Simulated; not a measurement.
# Layer-resolved density of states of F/Zr(0001)

The density of states of F/Zr(0001), projected onto the atoms of each layer (PBE, 6 × 6 k-points in the plane). Symbols along the top name the layers, the dashed line is the Fermi level. The brightest or darkest 1 % of values share one colour.

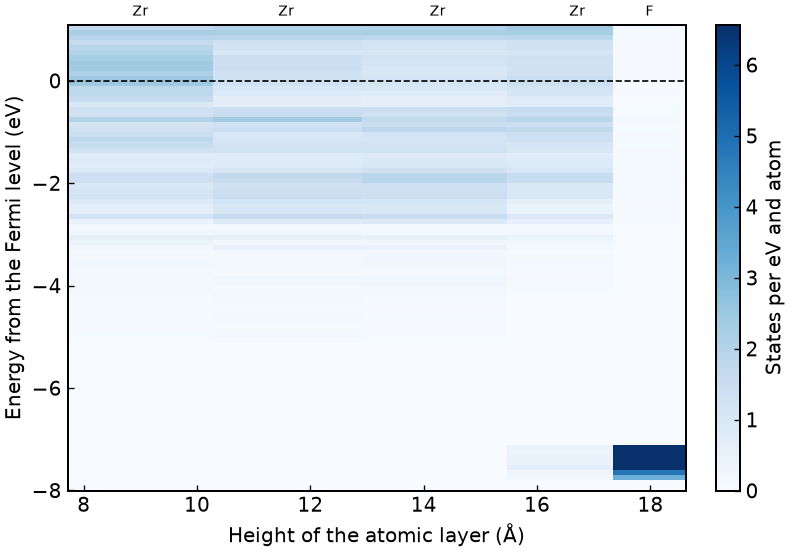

Within 1 eV of the Fermi level the Zr layer at 9.0 Å has the most states, 1.87 per eV and atom, and the F layer at 18.0 Å the fewest, 0.05. There is one F atom to 18.1 Å² of surface. F sits on the upper face alone, in fcc hollows; whether it would rather sit elsewhere isn't told here. The lower face is bare. Only some of the empty bands were computed, so the map stops below the last of them and may lack states near its top.

Cost of the run (relaxation of atoms and DOS, PBE, Zr8F, 18 atoms, k-mesh 6×6×1, cutoff 420 eV): 6.7 min of wall time on 4 threads of Arm Neoverse V1, shared host.
